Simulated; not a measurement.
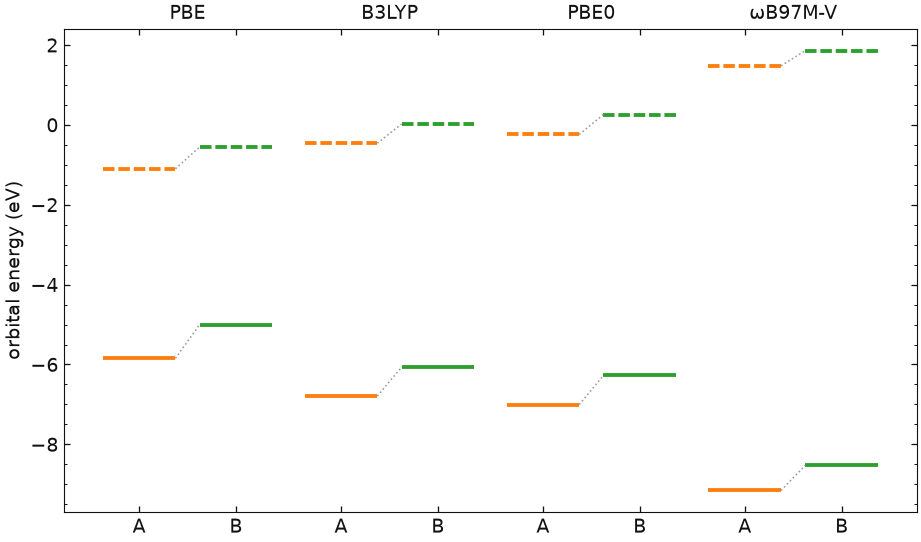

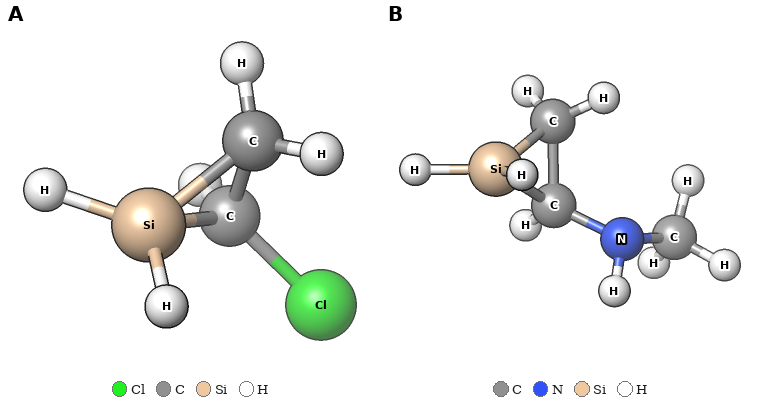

One change: A, C₂H₅ClSi (SMILES Cl[C@@H]1C[SiH2]1), becomes B, C₃H₉NSi (SMILES CN[C@@H]1C[SiH2]1). Cl on C is replaced by CH₄N (bound through N). HOMO (solid) and LUMO (dashed) computed in def2-TZVPP at PBE0-D4/def2-TZVP geometries, both minima by their frequencies, gas phase. Empty levels above zero depend strongly on the basis.

**What does the change do to HOMO and LUMO?**

PBE: the HOMO rises by 0.85 eV, the LUMO rises by 0.55 eV, and the separation goes from 4.75 to 4.45 eV. B3LYP: the HOMO rises by 0.72 eV, the LUMO rises by 0.48 eV, and the separation goes from 6.33 to 6.09 eV. PBE0: the HOMO rises by 0.73 eV, the LUMO rises by 0.50 eV, and the separation goes from 6.77 to 6.53 eV. ωB97M-V: the HOMO rises by 0.63 eV, the LUMO rises by 0.38 eV, and the separation goes from 10.63 to 10.39 eV.

**Do the functionals agree on the effect?**

They agree on the direction for both levels; the HOMO shift lies between 0.63 and 0.85 eV and the LUMO shift between 0.38 and 0.55 eV, while the separations themselves differ by up to 5.9 eV between functionals.

Caveats: one conformer of each flexible molecule.
